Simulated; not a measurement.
## GeH4O: molecular dynamics (part 1 of 3)

The run: molecular dynamics of GeH4O. Method and program: RKS PBE0-D4/def2-mTZVP.

It belongs to a series of runs on one base structure; here: dynamics from the highest image of the converged band.

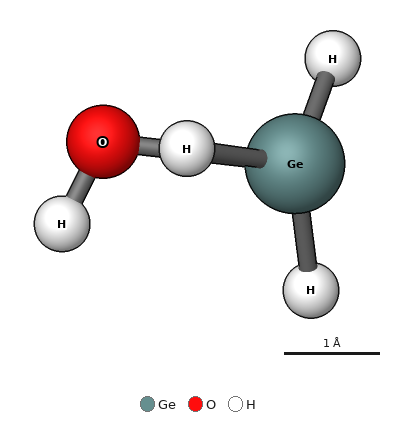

*The input geometry (ball-and-stick view, seen at a tilt). Sticks mark near contacts.*

Bond lengths as drawn: Ge–H 1.55 to 1.64 Å, Ge–O 2.03 Å and H–O 0.97 Å.

## Key numbers

```json
{"quantity": "outcome", "value": "finished"}
{"quantity": "mean temperature over the second half", "value": "1242 K"}
{"quantity": "trajectory", "value": "200 steps, 100 fs"}
{"quantity": "ensemble", "value": "nve"}
{"quantity": "temperature in the input", "value": "100.0 K"}
{"quantity": "time step", "value": "0.5 fs"}
{"quantity": "potential energy (last step)", "value": "−58620.0647 eV"}
{"quantity": "mean-field energy (last step)", "value": "−58620.0132 eV"}
{"quantity": "largest force (length of the vector) (last step)", "value": "2.309 eV/Å"}
{"quantity": "hardware", "value": "1 thread of Intel Xeon @ 2.60GHz (Ice Lake), 24 GiB of memory available, shared host"}
{"quantity": "wall time", "value": "5.7 min"}
{"quantity": "peak memory", "value": "0.15 GiB"}
```

## Notes

So short a trajectory is not equilibrated.

## The input
```yaml
crystal:
  periodic: [false, false, false]
  atoms:
    - { symbol: Ge, position_ang: [0.172517, 0.035745, -0.349697] }
    - { symbol: O, position_ang: [0.736061, 0.205406, 1.597273] }
    - { symbol: H, position_ang: [0.637138, -0.648275, 2.042743] }
    - { symbol: H, position_ang: [1.565327, -0.0118, 0.513746] }
    - { symbol: H, position_ang: [-0.71259, 1.294121, -0.542938] }
    - { symbol: H, position_ang: [-0.825254, -1.156598, -0.334726] }
basis:
  gaussian: { orbitals: def2-mTZVP }
hamiltonian:
  xc: pbe0
  dispersion: d4
md:
  timestep: 0.5
  n_steps: 200
  ensemble: nve
  temperature: 100.0
  initial_velocities: maxwell_boltzmann
  seed: 4184
```

Command:
```bash
dft run input.yaml --threads 1 --pin off --max-ram 2048MiB --backend cpu --events-out ev --progress --plain --runs-dir out
```

## Log
```
Engine: dft, x86_64-unknown-linux-gnu
Functional definition: PBE0
  parameter a = 0.25
  parameter kappa = 0.804
  parameter beta = 0.06672455060314922
  exchange = (1 - a)*pbe_x(kappa = kappa, mu = beta*pi^2/3) + a*exact_x
  correlation = pbe_c(beta = beta)
734 factors; integrals over basis functions are off by at most 6.1e-4 eV
mean field evaluation 1: about -58613.6551 eV, gradient 5.7e1 eV
mean field evaluation 2: about -58575.4549 eV, gradient 1.4e2 eV
mean field evaluation 4: about -58619.1440 eV, gradient 5.8e0 eV
mean field evaluation 8: about -58619.2348 eV, gradient 1.2e-1 eV
mean field evaluation 16: about -58619.2349 eV, gradient 6.6e-5 eV
mean field -58619.23485614 eV, -2154.2171474186 hartree, gradient 6.6e-5 eV, S^2 0.000000; 0 other end points of the search recorded, 0 dependent functions left out
the calculation of the forces begins
reference -58619.23487946 eV, -2154.2171482757 hartree; 22, 22 occupied and 50, 50 virtual orbitals, 734 factors
md step     0: t =     0.00 fs  T =   100.0 K  F+E_penalty+E_count = -58619.28772253 eV  E_kin = 0.051704 eV  conserved = -58619.23601854 eV  (25 SCF iters)
these checks for a lower state are left out or cut short: starts, cluster_reference, orbital_swaps, neighbouring_geometries, increment
734 factors; integrals over basis functions are off by at most 6.1e-4 eV
mean field -58619.23282279 eV, -2154.2170726943 hartree, gradient 1.8e-5 eV, S^2 0.000000; 0 other end points of the search recorded, 0 dependent functions left out
the calculation of the forces begins
reference -58619.23284606 eV, -2154.2170735495 hartree; 22, 22 occupied and 50, 50 virtual orbitals, 734 factors
md step     1: t =     0.50 fs  T =    96.1 K  F+E_penalty+E_count = -58619.28565102 eV  E_kin = 0.049679 eV  conserved = -58619.23597243 eV  (23 SCF iters)
[... from here on the SCF iterations and repeated set-up lines of each step are left out, up to the last step ...]
md step     2: t =     1.00 fs  T =    85.2 K  F+E_penalty+E_count = -58619.27990097 eV  E_kin = 0.044070 eV  conserved = -58619.23583118 eV  (24 SCF iters)
md step     3: t =     1.50 fs  T =    71.6 K  F+E_penalty+E_count = -58619.27268894 eV  E_kin = 0.037027 eV  conserved = -58619.23566154 eV  (24 SCF iters)
md step     4: t =     2.00 fs  T =    60.1 K  F+E_penalty+E_count = -58619.26664003 eV  E_kin = 0.031087 eV  conserved = -58619.23555321 eV  (23 SCF iters)
md step     5: t =     2.50 fs  T =    53.9 K  F+E_penalty+E_count = -58619.26343062 eV  E_kin = 0.027872 eV  conserved = -58619.23555896 eV  (23 SCF iters)
md step     6: t =     3.00 fs  T =    52.9 K  F+E_penalty+E_count = -58619.26299631 eV  E_kin = 0.027339 eV  conserved = -58619.23565696 eV  (23 SCF iters)
md step     7: t =     3.50 fs  T =    54.3 K  F+E_penalty+E_count = -58619.26385239 eV  E_kin = 0.028081 eV  conserved = -58619.23577096 eV  (24 SCF iters)
md step     8: t =     4.00 fs  T =    54.9 K  F+E_penalty+E_count = -58619.26423688 eV  E_kin = 0.028409 eV  conserved = -58619.23582779 eV  (24 SCF iters)
md step     9: t =     4.50 fs  T =    53.1 K  F+E_penalty+E_count = -58619.26323213 eV  E_kin = 0.027431 eV  conserved = -58619.23580112 eV  (24 SCF iters)
md step    10: t =     5.00 fs  T =    49.3 K  F+E_penalty+E_count = -58619.26119842 eV  E_kin = 0.025484 eV  conserved = -58619.23571468 eV  (23 SCF iters)
md step    11: t =     5.50 fs  T =    46.1 K  F+E_penalty+E_count = -58619.25943799 eV  E_kin = 0.023820 eV  conserved = -58619.23561808 eV  (24 SCF iters)
md step    12: t =     6.00 fs  T =    46.2 K  F+E_penalty+E_count = -58619.25943737 eV  E_kin = 0.023878 eV  conserved = -58619.23555913 eV  (24 SCF iters)
md step    13: t =     6.50 fs  T =    51.3 K  F+E_penalty+E_count = -58619.26211146 eV  E_kin = 0.026544 eV  conserved = -58619.23556702 eV  (24 SCF iters)
md step    14: t =     7.00 fs  T =    61.3 K  F+E_penalty+E_count = -58619.26733209 eV  E_kin = 0.031687 eV  conserved = -58619.23564551 eV  (24 SCF iters)
md step    15: t =     7.50 fs  T =    73.7 K  F+E_penalty+E_count = -58619.27386401 eV  E_kin = 0.038092 eV  conserved = -58619.23577239 eV  (25 SCF iters)
md step    16: t =     8.00 fs  T =    84.8 K  F+E_penalty+E_count = -58619.27972402 eV  E_kin = 0.043821 eV  conserved = -58619.23590303 eV  (25 SCF iters)
md step    17: t =     8.50 fs  T =    90.7 K  F+E_penalty+E_count = -58619.28289624 eV  E_kin = 0.046915 eV  conserved = -58619.23598094 eV  (24 SCF iters)
md step    18: t =     9.00 fs  T =    89.5 K  F+E_penalty+E_count = -58619.28221789 eV  E_kin = 0.046259 eV  conserved = -58619.23595920 eV  (31 SCF iters)
md step    19: t =     9.50 fs  T =    81.7 K  F+E_penalty+E_count = -58619.27808913 eV  E_kin = 0.042260 eV  conserved = -58619.23582903 eV  (24 SCF iters)
md step    20: t =    10.00 fs  T =    71.4 K  F+E_penalty+E_count = -58619.27257416 eV  E_kin = 0.036936 eV  conserved = -58619.23563821 eV  (26 SCF iters)
md step    21: t =    10.50 fs  T =    64.2 K  F+E_penalty+E_count = -58619.26864458 eV  E_kin = 0.033170 eV  conserved = -58619.23547410 eV  (24 SCF iters)
md step    22: t =    11.00 fs  T =    64.7 K  F+E_penalty+E_count = -58619.26884505 eV  E_kin = 0.033435 eV  conserved = -58619.23541025 eV  (25 SCF iters)
md step    23: t =    11.50 fs  T =    74.9 K  F+E_penalty+E_count = -58619.27418757 eV  E_kin = 0.038734 eV  conserved = -58619.23545342 eV  (25 SCF iters)
md step    24: t =    12.00 fs  T =    93.8 K  F+E_penalty+E_count = -58619.28404766 eV  E_kin = 0.048508 eV  conserved = -58619.23553982 eV  (31 SCF iters)
md step    25: t =    12.50 fs  T =   119.0 K  F+E_penalty+E_count = -58619.29711871 eV  E_kin = 0.061535 eV  conserved = -58619.23558325 eV  (30 SCF iters)
md step    26: t =    13.00 fs  T =   149.3 K  F+E_penalty+E_count = -58619.31272388 eV  E_kin = 0.077194 eV  conserved = -58619.23552992 eV  (31 SCF iters)
md step    27: t =    13.50 fs  T =   186.2 K  F+E_penalty+E_count = -58619.33166827 eV  E_kin = 0.096289 eV  conserved = -58619.23537878 eV  (32 SCF iters)
md step    28: t =    14.00 fs  T =   234.3 K  F+E_penalty+E_count = -58619.35629569 eV  E_kin = 0.121128 eV  conserved = -58619.23516792 eV  (31 SCF iters)
md step    29: t =    14.50 fs  T =   299.7 K  F+E_penalty+E_count = -58619.38993100 eV  E_kin = 0.154980 eV  conserved = -58619.23495127 eV  (31 SCF iters)
md step    30: t =    15.00 fs  T =   389.3 K  F+E_penalty+E_count = -58619.43606167 eV  E_kin = 0.201275 eV  conserved = -58619.23478651 eV  (31 SCF iters)
md step    31: t =    15.50 fs  T =   508.1 K  F+E_penalty+E_count = -58619.49746509 eV  E_kin = 0.262721 eV  conserved = -58619.23474376 eV  (30 SCF iters)
md step    32: t =    16.00 fs  T =   658.1 K  F+E_penalty+E_count = -58619.57519817 eV  E_kin = 0.340265 eV  conserved = -58619.23493333 eV  (29 SCF iters, 3 dispersion substeps)
md step    33: t =    16.50 fs  T =   834.6 K  F+E_penalty+E_count = -58619.66708094 eV  E_kin = 0.431537 eV  conserved = -58619.23554352 eV  (30 SCF iters, 3 dispersion substeps)
md step    34: t =    17.00 fs  T =  1021.9 K  F+E_penalty+E_count = -58619.76521182 eV  E_kin = 0.528369 eV  conserved = -58619.23684253 eV  (30 SCF iters, 3 dispersion substeps)
md step    35: t =    17.50 fs  T =  1186.9 K  F+E_penalty+E_count = -58619.85269967 eV  E_kin = 0.613699 eV  conserved = -58619.23900104 eV  (30 SCF iters, 3 dispersion substeps)
md step    36: t =    18.00 fs  T =  1278.5 K  F+E_penalty+E_count = -58619.90255048 eV  E_kin = 0.661046 eV  conserved = -58619.24150469 eV  (29 SCF iters, 3 dispersion substeps)
md step    37: t =    18.50 fs  T =  1247.3 K  F+E_penalty+E_count = -58619.88719235 eV  E_kin = 0.644882 eV  conserved = -58619.24231025 eV  (29 SCF iters, 3 dispersion substeps)
md step    38: t =    19.00 fs  T =  1102.4 K  F+E_penalty+E_count = -58619.80852100 eV  E_kin = 0.569965 eV  conserved = -58619.23855618 eV  (25 SCF iters, 3 dispersion substeps)
md step    39: t =    19.50 fs  T =   969.8 K  F+E_penalty+E_count = -58619.73288171 eV  E_kin = 0.501423 eV  conserved = -58619.23145902 eV  (29 SCF iters, 3 dispersion substeps)
md step    40: t =    20.00 fs  T =  1034.9 K  F+E_penalty+E_count = -58619.76426764 eV  E_kin = 0.535070 eV  conserved = -58619.22919739 eV  (30 SCF iters, 3 dispersion substeps)
md step    41: t =    20.50 fs  T =  1347.9 K  F+E_penalty+E_count = -58619.93268965 eV  E_kin = 0.696942 eV  conserved = -58619.23574743 eV  (29 SCF iters, 3 dispersion substeps)
md step    42: t =    21.00 fs  T =  1743.5 K  F+E_penalty+E_count = -58620.14497291 eV  E_kin = 0.901458 eV  conserved = -58619.24351486 eV  (29 SCF iters, 3 dispersion substeps)
md step    43: t =    21.50 fs  T =  2009.1 K  F+E_penalty+E_count = -58620.28467461 eV  E_kin = 1.038785 eV  conserved = -58619.24588969 eV  (30 SCF iters, 3 dispersion substeps)
md step    44: t =    22.00 fs  T =  2057.1 K  F+E_penalty+E_count = -58620.30738763 eV  E_kin = 1.063612 eV  conserved = -58619.24377587 eV  (30 SCF iters, 3 dispersion substeps)
md step    45: t =    22.50 fs  T =  1926.9 K  F+E_penalty+E_count = -58620.23661747 eV  E_kin = 0.996273 eV  conserved = -58619.24034438 eV  (29 SCF iters, 3 dispersion substeps)
md step    46: t =    23.00 fs  T =  1707.8 K  F+E_penalty+E_count = -58620.12038801 eV  E_kin = 0.882987 eV  conserved = -58619.23740096 eV  (29 SCF iters, 3 dispersion substeps)
md step    47: t =    23.50 fs  T =  1484.2 K  F+E_penalty+E_count = -58620.00279562 eV  E_kin = 0.767404 eV  conserved = -58619.23539201 eV  (30 SCF iters, 3 dispersion substeps)
md step    48: t =    24.00 fs  T =  1317.1 K  F+E_penalty+E_count = -58619.91519578 eV  E_kin = 0.680988 eV  conserved = -58619.23420748 eV  (30 SCF iters, 3 dispersion substeps)
md step    49: t =    24.50 fs  T =  1243.5 K  F+E_penalty+E_count = -58619.87660499 eV  E_kin = 0.642954 eV  conserved = -58619.23365050 eV  (30 SCF iters, 3 dispersion substeps)
md step    50: t =    25.00 fs  T =  1281.4 K  F+E_penalty+E_count = -58619.89613638 eV  E_kin = 0.662526 eV  conserved = -58619.23361073 eV  (28 SCF iters, 3 dispersion substeps)
md step    51: t =    25.50 fs  T =  1432.0 K  F+E_penalty+E_count = -58619.97451897 eV  E_kin = 0.740407 eV  conserved = -58619.23411179 eV  (28 SCF iters, 3 dispersion substeps)
md step    52: t =    26.00 fs  T =  1679.5 K  F+E_penalty+E_count = -58620.10371687 eV  E_kin = 0.868392 eV  conserved = -58619.23532456 eV  (29 SCF iters, 3 dispersion substeps)
md step    53: t =    26.50 fs  T =  1986.2 K  F+E_penalty+E_count = -58620.26447167 eV  E_kin = 1.026932 eV  conserved = -58619.23753956 eV  (29 SCF iters, 3 dispersion substeps)
md step    54: t =    27.00 fs  T =  2285.3 K  F+E_penalty+E_count = -58620.42253639 eV  E_kin = 1.181580 eV  conserved = -58619.24095679 eV  (30 SCF iters, 3 dispersion substeps)
md step    55: t =    27.50 fs  T =  2480.2 K  F+E_penalty+E_count = -58620.52733722 eV  E_kin = 1.282365 eV  conserved = -58619.24497230 eV  (30 SCF iters, 3 dispersion substeps)
md step    56: t =    28.00 fs  T =  2469.9 K  F+E_penalty+E_count = -58620.52396914 eV  E_kin = 1.277056 eV  conserved = -58619.24691288 eV  (24 SCF iters, 3 dispersion substeps)
md step    57: t =    28.50 fs  T =  2228.5 K  F+E_penalty+E_count = -58620.39458587 eV  E_kin = 1.152225 eV  conserved = -58619.24236064 eV  (30 SCF iters, 3 dispersion substeps)
md step    58: t =    29.00 fs  T =  1903.6 K  F+E_penalty+E_count = -58620.21609269 eV  E_kin = 0.984232 eV  conserved = -58619.23186049 eV  (29 SCF iters, 3 dispersion substeps)
md step    59: t =    29.50 fs  T =  1763.9 K  F+E_penalty+E_count = -58620.13906739 eV  E_kin = 0.912019 eV  conserved = -58619.22704872 eV  (30 SCF iters, 3 dispersion substeps)
md step    60: t =    30.00 fs  T =  1923.3 K  F+E_penalty+E_count = -58620.22909984 eV  E_kin = 0.994414 eV  conserved = -58619.23468570 eV  (29 SCF iters, 3 dispersion substeps)
md step    61: t =    30.50 fs  T =  2199.8 K  F+E_penalty+E_count = -58620.38140252 eV  E_kin = 1.137365 eV  conserved = -58619.24403781 eV  (30 SCF iters, 3 dispersion substeps)
md step    62: t =    31.00 fs  T =  2342.4 K  F+E_penalty+E_count = -58620.45738966 eV  E_kin = 1.211132 eV  conserved = -58619.24625722 eV  (29 SCF iters, 3 dispersion substeps)
md step    63: t =    31.50 fs  T =  2261.1 K  F+E_penalty+E_count = -58620.41231564 eV  E_kin = 1.169061 eV  conserved = -58619.24325506 eV  (28 SCF iters, 3 dispersion substeps)
md step    64: t =    32.00 fs  T =  2015.5 K  F+E_penalty+E_count = -58620.28134872 eV  E_kin = 1.042114 eV  conserved = -58619.23923435 eV  (29 SCF iters, 3 dispersion substeps)
md step    65: t =    32.50 fs  T =  1712.1 K  F+E_penalty+E_count = -58620.12138041 eV  E_kin = 0.885223 eV  conserved = -58619.23615765 eV  (28 SCF iters, 3 dispersion substeps)
md step    66: t =    33.00 fs  T =  1440.3 K  F+E_penalty+E_count = -58619.97900831 eV  E_kin = 0.744712 eV  conserved = -58619.23429646 eV  (29 SCF iters, 3 dispersion substeps)
md step    67: t =    33.50 fs  T =  1257.7 K  F+E_penalty+E_count = -58619.88368098 eV  E_kin = 0.650302 eV  conserved = -58619.23337852 eV  (29 SCF iters, 3 dispersion substeps)
md step    68: t =    34.00 fs  T =  1193.8 K  F+E_penalty+E_count = -58619.85036657 eV  E_kin = 0.617231 eV  conserved = -58619.23313579 eV  (28 SCF iters, 3 dispersion substeps)
md step    69: t =    34.50 fs  T =  1256.4 K  F+E_penalty+E_count = -58619.88307881 eV  E_kin = 0.649610 eV  conserved = -58619.23346894 eV  (29 SCF iters, 3 dispersion substeps)
md step    70: t =    35.00 fs  T =  1434.7 K  F+E_penalty+E_count = -58619.97626794 eV  E_kin = 0.741780 eV  conserved = -58619.23448836 eV  (28 SCF iters, 3 dispersion substeps)
md step    71: t =    35.50 fs  T =  1695.8 K  F+E_penalty+E_count = -58620.11329634 eV  E_kin = 0.876793 eV  conserved = -58619.23650339 eV  (29 SCF iters, 3 dispersion substeps)
md step    72: t =    36.00 fs  T =  1977.6 K  F+E_penalty+E_count = -58620.26239145 eV  E_kin = 1.022523 eV  conserved = -58619.23986823 eV  (30 SCF iters, 3 dispersion substeps)
md step    73: t =    36.50 fs  T =  2183.0 K  F+E_penalty+E_count = -58620.37307206 eV  E_kin = 1.128717 eV  conserved = -58619.24435534 eV  (24 SCF iters, 3 dispersion substeps)
md step    74: t =    37.00 fs  T =  2196.0 K  F+E_penalty+E_count = -58620.38316622 eV  E_kin = 1.135433 eV  conserved = -58619.24773370 eV  (30 SCF iters, 3 dispersion substeps)
md step    75: t =    37.50 fs  T =  1955.4 K  F+E_penalty+E_count = -58620.25601482 eV  E_kin = 1.011035 eV  conserved = -58619.24497939 eV  (30 SCF iters, 3 dispersion substeps)
md step    76: t =    38.00 fs  T =  1578.9 K  F+E_penalty+E_count = -58620.05027550 eV  E_kin = 0.816367 eV  conserved = -58619.23390834 eV  (30 SCF iters, 3 dispersion substeps)
md step    77: t =    38.50 fs  T =  1369.4 K  F+E_penalty+E_count = -58619.93367564 eV  E_kin = 0.708050 eV  conserved = -58619.22562531 eV  (30 SCF iters, 3 dispersion substeps)
md step    78: t =    39.00 fs  T =  1527.3 K  F+E_penalty+E_count = -58620.02181443 eV  E_kin = 0.789653 eV  conserved = -58619.23216122 eV  (29 SCF iters, 3 dispersion substeps)
md step    79: t =    39.50 fs  T =  1895.7 K  F+E_penalty+E_count = -58620.22397570 eV  E_kin = 0.980144 eV  conserved = -58619.24383147 eV  (30 SCF iters, 3 dispersion substeps)
md step    80: t =    40.00 fs  T =  2163.2 K  F+E_penalty+E_count = -58620.36625434 eV  E_kin = 1.118439 eV  conserved = -58619.24781574 eV  (29 SCF iters, 3 dispersion substeps)
md step    81: t =    40.50 fs  T =  2180.5 K  F+E_penalty+E_count = -58620.37233129 eV  E_kin = 1.127414 eV  conserved = -58619.24491680 eV  (27 SCF iters, 3 dispersion substeps)
md step    82: t =    41.00 fs  T =  1992.1 K  F+E_penalty+E_count = -58620.27031749 eV  E_kin = 1.029975 eV  conserved = -58619.24034223 eV  (29 SCF iters, 3 dispersion substeps)
md step    83: t =    41.50 fs  T =  1713.1 K  F+E_penalty+E_count = -58620.12250018 eV  E_kin = 0.885746 eV  conserved = -58619.23675374 eV  (29 SCF iters, 3 dispersion substeps)
md step    84: t =    42.00 fs  T =  1445.9 K  F+E_penalty+E_count = -58619.98217997 eV  E_kin = 0.747605 eV  conserved = -58619.23457486 eV  (29 SCF iters, 3 dispersion substeps)
md step    85: t =    42.50 fs  T =  1257.1 K  F+E_penalty+E_count = -58619.88343951 eV  E_kin = 0.649958 eV  conserved = -58619.23348182 eV  (29 SCF iters, 3 dispersion substeps)
md step    86: t =    43.00 fs  T =  1181.5 K  F+E_penalty+E_count = -58619.84400235 eV  E_kin = 0.610864 eV  conserved = -58619.23313822 eV  (29 SCF iters, 3 dispersion substeps)
```
